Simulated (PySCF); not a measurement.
Input file:

```
{"job": {"kind": "nmr", "xc": "PBE0", "basis": "pcSseg-1"}, "charge": 0, "multiplicity": 1}
C     -2.027120     1.308632     0.811356
C     -1.739825     0.183287     0.501420
C     -1.430483    -1.143265     0.146900
C     -0.253859    -1.515960    -0.371690
Si     1.183587    -0.348760    -0.703180
C      0.541165     1.183847    -1.561906
N      0.156652     2.120700    -2.097143
C      1.846694     0.303669     0.985019
O      2.949074     0.070864     1.405524
H     -2.270937     2.295141     1.072662
H     -2.225175    -1.861357     0.318282
H     -0.116535    -2.562401    -0.612675
H      2.243394    -0.942674    -1.513571
H      1.142692     0.907804     1.596835
```

Launched as:

```sh
OMP_NUM_THREADS=1 python probes_run.py task.json out
```

Geometry: GFN2-xTB.

Computed with PySCF 2.14.0, PBE0/pcSseg-1, SCF density, gas phase, non-relativistic.

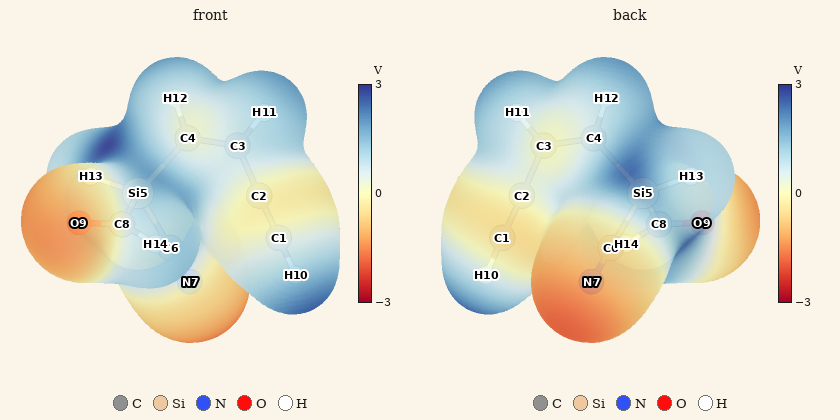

C$_{6}$H$_{5}$NOSi. The molecular electrostatic potential painted on the density surface at 0.004 e/bohr³, seen from the front and from behind; the colour scale runs from red (negative) to blue (positive).

Q: Describe the electrostatic potential map.

A: The most negative region (about −1.9 V) lies over N7, the most positive (about +2.6 V) over Si5 and H10. N7 is a likely acceptor of a hydrogen bond.

Q: What dipole moment does the calculation give?

A: Its dipole moment is 3.33 D.

The PBE0/pcSseg-1 NMR shielding run behind this (14 atoms in its input) needed 2 min (wall time) on one thread of Intel Xeon at 2.5 GHz, with a peak memory of 0.82 GiB. The host was shared with other jobs, which can slow a run.
